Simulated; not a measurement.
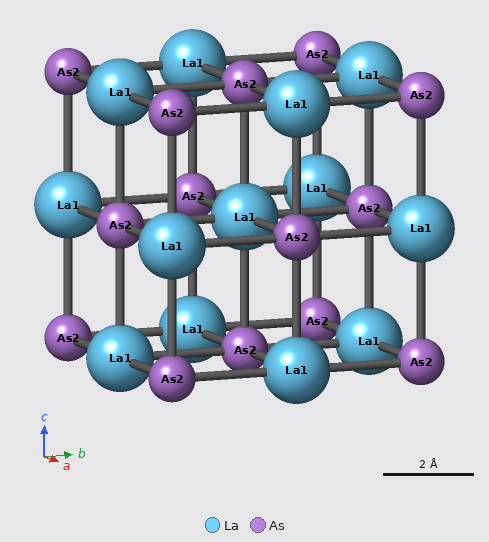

Fig. 1: The structure (ball-and-stick view of the cell 4 times as large as that of the calculation, set on its symmetry axes, seen slightly off an axis; atoms are numbered from 1 in the order of the input). Near neighbours in the crystal (not all of them lie inside the picture): La has 6 As at 3.02 Å; As has 6 La at 3.02 Å.

**Run report: LaAs, single-point calculation**

The run: single-point calculation of LaAs (Fm-3m, 2 atoms in the cell). Method and program: DFT PBE, spin-orbit coupling, plane waves, PAW.

It belongs to a series of runs on one base structure; here: volume × 0.96, atoms carried along. Figures and captions count atoms from 1; the log counts them from 0 in places.

## Input file
```yaml
crystal:
  lattice:
    - [0.0, 3.0211097773, 3.0211097773]
    - [3.0211097773, 0.0, 3.0211097773]
    - [3.0211097773, 3.0211097773, 0.0]
  atoms:
    - { symbol: La, position: [0.5, 0.5, 0.5] }
    - { symbol: As, position: [0.0, 0.0, 0.0] }
basis:
  ecutwfc: 420
  ecutrho_ratio: 4
kpoints:
  mp_grid: { grid: [6, 6, 6] }
hamiltonian:
  xc: pbe
scf:
  occupations: { method: gaussian, width: 0.05 }
output:
  forces: true
  stress: true
  eigenvalues: true
  populations: true
  hubbard: { sites: [{ species: La, l: f }] }
  topological_invariants: true
magnetization:
  noncollinear: true
  spin_orbit: true
```

Command:
```bash
dft run input.yaml --threads 4 --pin off --max-ram 9216MiB --backend cpu --events-out ev --progress --plain --runs-dir out
```

## The program's output
```
La: projections on atomic orbitals take those of the free atom [Kr 4d10] 4f0 5s2 5p6 5d1 6s2, of charge +0.00 (hamiltonian.pseudopotentials.projection_atoms); the dataset's partial waves leave at most 8.5e-6 of an orbital's norm unspanned inside its sphere
band count auto-derived: 40 (N_el = 26.0; filled up to band 26; 34 without output.topological_invariants, output.pair_interaction, output.eigenstates.de_dk, output.active_space.bands or, under a hybrid functional, output.transmission)
Engine: dft, x86_64-unknown-linux-gnu
Pseudopotentials: kind: paw_fr
Pseudopotential: La, paw_fr, valence charge 11, recommended cutoff 420 eV (normal), La.paw#standard-fr
Pseudopotential: As, paw_fr, valence charge 15, recommended cutoff 420 eV (normal), As.paw#standard-fr
Functional definition: PBE
  parameter kappa = 0.804
  parameter beta = 0.06672455060314922
  exchange = pbe_x(kappa = kappa, mu = beta*pi^2/3)
  correlation = pbe_c(beta = beta)
non-collinear run that drives no moment, with spin-orbit: no starting moment large enough to seed its density (crystal.atoms[].spin), no starting occupations that ask for one, no magnetisation constraint and no magnetic field, so the semilocal B_xc is pinned to zero
Crystal: 2 atoms, lattice volume = 55.148 Å³
Basis set: ecut = 420 eV, 1067 PW (Γ), exchange–correlation on 60×60×60 points (8 copies of the dense FFT grid, shifted against one another)
Bands: 40, of which v1, the nominal top of the filled ones, is band 26 counted from 1 (25 counted from 0)
Symmetry: 48 space group operations + 48 with time reversal
Magnetic group: BNS 225.117 (UNI 1619), of the structure as read, at distance tolerance 3.8e-5 Å
k-points: 16 of 216
Projection manifold: j_resolved (fully-relativistic pseudo-atomic orbitals)
Non-local potential: La, projectors of the file, l = 0: 3, l = 1: 4, l = 2: 4, l = 3: 6
Non-local potential: As, projectors of the file, l = 0: 2, l = 1: 4, l = 2: 6, l = 3: 2
PAW form: soft (Blöchl's): semilocal exchange-correlation on the pseudo side does not see the compensation charge
PAW one-centre angular grid: La, 590 points (default); XC on 64 Gauss nodes
PAW one-centre angular grid: As, 590 points (default); XC on 64 Gauss nodes
Initial density: superposition of atomic densities (chi_scale 0.1, normalization cell, long waves kept (reshape's long-wave potential 0.00 eV rms))
Initial wavefunctions: pseudopotential atomic-orbital guess
Functional: x = pbe(κ = 0.804, μ = 0.2195149727645171), c = pbe(β = 0.06672455060314922)
SCF iter   1: F=—  HF=-11115.018861 eV  |F-HF|=—  |Δ(HF+E_count)|=         —  Δρ=3.52e-2  dr2=9.39e-1  dr2_m=0.00e0 (ungated)  ethr=3.10e-3  |M|=0.00e0 ∫|m|=0.00e0 μB  |m|>n=0.0e0 m-floor=0.0e0 τ_xc=0.0e0  β_m=0.30  ⟨swp⟩=4.7  Hψ=1360  notcnv=0
preconditioner: auto → none  [insulator: Δε(μ)=0.074 eV  Ē_g=10.912 eV  σ=0.050 eV  W_gap=0.65  n_scr=14 (ndim 8)  ℏωp=18.7 eV  f_vac=0.000  D(μ)=1.04/eV (n_scr^D=8)  ε∞_Penn≈3.9]
SCF iter   2: F=—  HF=-11114.761869 eV  |F-HF|=—  |Δ(HF+E_count)|=   2.57e-1  Δρ=2.03e-2  dr2=1.66e-1  dr2_m=0.00e0 (ungated)  ethr=3.10e-3  |M|=0.00e0 ∫|m|=0.00e0 μB  |m|>n=0.0e0 m-floor=0.0e0 τ_xc=0.0e0  β_m=0.35  ⟨swp⟩=3.1  Hψ=535  notcnv=0  defer=126
SCF iter   3: F=—  HF=-11114.737281 eV  |F-HF|=—  |Δ(HF+E_count)|=   2.46e-2  Δρ=1.16e-2  dr2=5.44e-2  dr2_m=0.00e0 (ungated)  ethr=6.39e-4  |M|=0.00e0 ∫|m|=0.00e0 μB  |m|>n=0.0e0 m-floor=0.0e0 τ_xc=0.0e0  β_m=0.56  ⟨swp⟩=2.1  Hψ=323  notcnv=0  defer=120
SCF iter   4: F=—  HF=-11114.731778 eV  |F-HF|=—  |Δ(HF+E_count)|=   5.50e-3  Δρ=6.78e-4  dr2=1.84e-4  dr2_m=0.00e0 (ungated)  ethr=2.09e-4  |M|=0.00e0 ∫|m|=0.00e0 μB  |m|>n=0.0e0 m-floor=0.0e0 τ_xc=0.0e0  β_m=0.58  ⟨swp⟩=3.0  Hψ=499  notcnv=0  defer=120
SCF iter   5: F=—  HF=-11114.731798 eV  |F-HF|=—  |Δ(HF+E_count)|=   2.03e-5  Δρ=2.63e-4  dr2=1.32e-5  dr2_m=0.00e0 (ungated)  ethr=7.08e-7  |M|=0.00e0 ∫|m|=0.00e0 μB  |m|>n=0.0e0 m-floor=0.0e0 τ_xc=0.0e0  β_m=0.61  ⟨swp⟩=2.0  Hψ=467  notcnv=0  defer=120
SCF iter   6: F=—  HF=-11114.731814 eV  |F-HF|=—  |Δ(HF+E_count)|=   1.57e-5  Δρ=7.42e-5  dr2=1.39e-6  dr2_m=0.00e0 (ungated)  ethr=5.08e-8  |M|=0.00e0 ∫|m|=0.00e0 μB  |m|>n=0.0e0 m-floor=0.0e0 τ_xc=0.0e0  β_m=0.71  ⟨swp⟩=2.9  Hψ=526  notcnv=0  defer=120
SCF iter   7: F=-11114.731815 eV  HF=-11114.731815 eV  |F-HF|=1.02e-9  |Δ(HF+E_count)|=   7.70e-7  Δρ=4.80e-6  dr2=6.63e-9  dr2_m=0.00e0 (ungated)  ethr=3.85e-10  |M|=0.00e0 ∫|m|=0.00e0 μB  |m|>n=0.0e0 m-floor=0.0e0 τ_xc=0.0e0  ⟨swp⟩=10.1  Hψ=1876  notcnv=0
Converged-ψ floor refinement (derivative, response, wavefunction or occupation consumer): ⟨swp⟩=7.8  Hψ=2768  notcnv=0
SCF 1 converged in 7 iterations: F = -11114.731815 eV  dr2 = 6.63e-9
  greatest PAW one-centre occupation: 0.999 electrons in one spin orbital (limit 2), on the As atom at site 1 (counted from 0), in its partial waves of l = 2
```

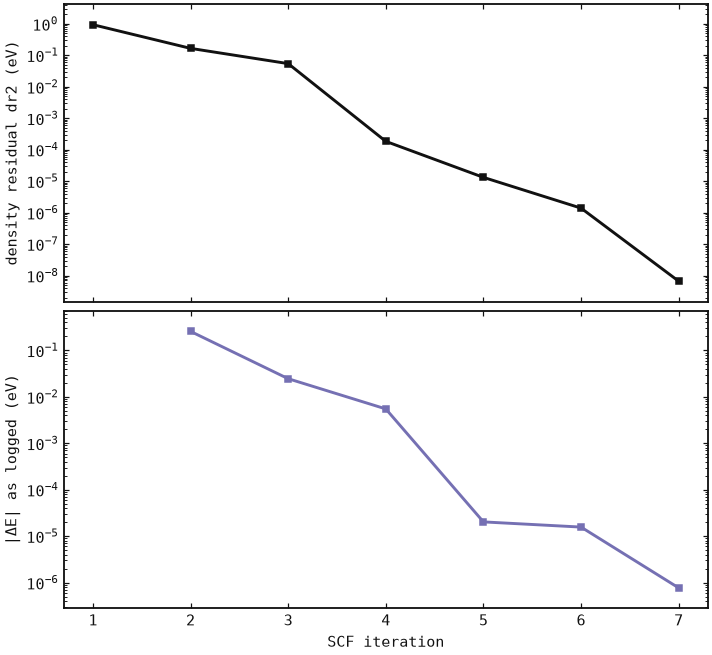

Fig. 2: Convergence of the self-consistent field: density residual dr2 and size of the energy change against the SCF iteration. The residual falls at every step.

```
NSCF: frozen V_eff on 28 k-points
SCF converged after 7 iterations
Magnetization: |M| = 0.0000 μB,  M = (+0.0000, +0.0000, +0.0000) μB
Absolute magnetization: 0.0000 μB (∫|m|)
  site 0: m = (+0.0000, +0.0000, +0.0000) μB, |m| = 0.0000 μB  (R = 1.25 Å)
  site 1: m = (+0.0000, +0.0000, +0.0000) μB, |m| = 0.0000 μB  (R = 1.25 Å)
Free energy (F): -11114.731815 eV
Harris-Foulkes:  -11114.731815 eV  (|F-HF|=1.02e-9)
Internal energy: -11114.731149 eV  (E = F + TS)
E sigma→0 (E₀):  -11114.731482 eV
Entropy (-TS):   -0.000665 eV (-0.333 meV/atom)
Fermi energy:    10.689126 eV
--- Per-component energies (eV) ---
  E_band       = -247.355924
  E_kinetic    = 298.008357
  E_local      = -2173.961565  (includes V_loc(G=0)·N_el)
  E_nonlocal   = -574.921115
  E_hartree    = 1132.334912
  E_xc         = -220.173036
  E_vxc        = -228.932150  (∫ρ·V_xc dr)
  E_paw        = -7257.223661  (= ΣΔE_a)
  E_vpaw       = 167.779261  (= ΣTr[D̂ρ^β])
  E_aug_tail   = 0.000007  (compensation charges beyond the density's cutoff)
  E_ewald      = -2318.795049
  E_smearing   = -0.000665  (= −TS)
  E_closure    = -0.000000  (closes the sum)
  Σ components = -11114.731815   (vs F -11114.731815, Δ=0.00e0)
--- Forces (eV/Å), atoms counted from 1 ---
  atom   1  La     0.00000000     0.00000000     0.00000000
  atom   2  As     0.00000000    -0.00000000    -0.00000000
  max |Σ_I F_I| component: 5.33e-29 eV/Å
--- Stress (GPa, compression-positive) ---
        5.706877      -0.000000       0.000000
        0.000000       5.706877       0.000000
        0.000000       0.000000       5.706877
  P = ⅓ Tr σ = 5.7069 GPa (57.069 kbar)
--- Band table (eV; the first three rows and the last of 16) ---
  k-point 0: bands = ["-23.7264", "-23.7264", "-23.7264", "-23.7264", "-23.0021", "-23.0021", "-23.0021", "-23.0021", "-22.9943", "-22.9943", "-21.1583", "-21.1583", "-6.4643", "-6.4643", "-4.0030", "-4.0030", "-4.0030", "-4.0030", "0.6772", "0.6772", "10.5857", "10.5857", "10.8782", "10.8782", "10.8782", "10.8782", "12.2908", "12.2908", "12.2908", "12.2908", "12.3852", "12.3852", "13.1819", "13.1819", "13.2919", "13.2919", "13.2919", "13.2919", "13.7844", "13.7844"]
  k-point 1: bands = ["-23.7264", "-23.7264", "-23.7263", "-23.7263", "-23.0022", "-23.0022", "-23.0021", "-23.0021", "-22.9942", "-22.9942", "-21.1457", "-21.1457", "-6.5188", "-6.5188", "-4.1755", "-4.1755", "-4.0135", "-4.0135", "1.0566", "1.0566", "9.5545", "9.5545", "9.9990", "9.9990", "10.1162", "10.1162", "12.3477", "12.3477", "12.6528", "12.6528", "12.6931", "12.6931", "13.4445", "13.4445", "13.5336", "13.5336", "13.5868", "13.5868", "13.8045", "13.8045"]
  k-point 2: bands = ["-23.7265", "-23.7265", "-23.7262", "-23.7262", "-23.0024", "-23.0024", "-23.0020", "-23.0020", "-22.9940", "-22.9940", "-21.1206", "-21.1206", "-6.6354", "-6.6354", "-4.4540", "-4.4540", "-4.0341", "-4.0341", "1.8143", "1.8143", "8.0210", "8.0210", "9.1219", "9.1219", "9.2241", "9.2241", "12.6883", "12.6883", "13.1845", "13.1845", "13.2164", "13.2164", "13.6103", "13.6103", "13.6597", "13.6597", "13.7515", "13.7515", "13.8414", "13.8414"]
  k-point 15: bands = ["-23.7277", "-23.7277", "-23.7262", "-23.7262", "-23.0057", "-23.0057", "-23.0020", "-23.0020", "-22.9938", "-22.9938", "-21.0848", "-21.0848", "-6.7017", "-6.7017", "-4.4345", "-4.4345", "-4.3118", "-4.3118", "1.3497", "1.3497", "9.1868", "9.1868", "9.5217", "9.5217", "9.7051", "9.7051", "12.0394", "12.0394", "13.2505", "13.2505", "13.4329", "13.4329", "13.6500", "13.6500", "13.6753", "13.6753", "13.7004", "13.7004", "13.8616", "13.8616"]
--- Löwdin populations: 2 sites ---
  site symbol       q [e]
     0     La     10.6203
     1     As     15.3560
  spilling = 0.000909 (of n_electrons = 26.000000)
--- Occupation matrices: 1 shell (Löwdin-built; ε = 2.00e-2, provisional) ---
  La0 f_4F: site group Oh (m-3m)
  La0 f_4F spinor Tr n = 0.1941  λ = 0.002 0.002 0.009 0.009 0.010 0.010 0.010 0.010 0.022 0.022 0.022 0.022 0.022 0.022  [14× z3 0.14 (T1u 0.43) G3/2u(0.57)]
  Tr n, λ and their labels are of the run-group-symmetrised matrices; stabiliser: 96 of 96 elements of G0×{1,Θ} (closed), max defect 1.2e-16 at τ = 4.2e-3
--- Topological invariants of the lowest 26 bands, as many as the electrons (of this functional, at the state reached) ---
  Z2 = 1;(000), z4 = 1
  bands 26 and 27 are separated throughout the zone, as estimated from the states at the SCF's k-points
  smallest direct gap kept (no minimum is searched for): 0.0136 eV, known to 4.7e-4 eV, at k = (0.0007, 0.3763, 0.3763) in reciprocal vectors
  plane       ν
  k1 = 0      1
  k1 = 1/2    0
  k2 = 0      1
  k2 = 1/2    0
  k3 = 0      1
  k3 = 1/2    0
```

## File populations.tsv
```
# site	symbol	l	j	q
# orbitals = lowdin
# n_electrons = 26.000000
# spilling = 0.000909
# projection_atom_La: [Kr 4d10] 4f0 5s2 5p6 5d1 6s2
0	La	0_5S	0.5	1.943546
0	La	0_6S	0.5	0.427669
0	La	1_5P	0.5	1.991499
0	La	1_5P	1.5	3.976036
0	La	2_5D	1.5	0.857820
0	La	2_5D	2.5	1.229643
0	La	3_4F	2.5	0.084435
0	La	3_4F	3.5	0.109695
1	As	0_4S	0.5	1.555543
1	As	1_4P	0.5	1.302440
1	As	1_4P	1.5	2.501020
1	As	2_3D	1.5	3.998858
1	As	2_3D	2.5	5.998170
```

## Summary

| quantity | value |
| --- | --- |
| outcome | converged |
| space group (tolerance 0.01 Å) | Fm-3m (225) |
| electrons treated | 26 |
| free energy | −11114.7318 eV |
| Fermi energy | 10.689 eV |
| gap on the k-point mesh | none (metallic) |
| net moment of the cell | 0.00 μB |
| integrated absolute moment | 0.00 μB |
| pressure | 5.71 GPa |
| largest force (length of the vector) | under 0.001 eV/Å |
| hardware | 4 threads of Intel Xeon (Sapphire Rapids), 32 GiB of memory available, shared host |
| wall time | 25 s (CPU time 92 s) |
| peak memory | 1 GiB |

## Notes

The cell is under a pressure of 5.7 GPa at this level, so it is not at its equilibrium volume.
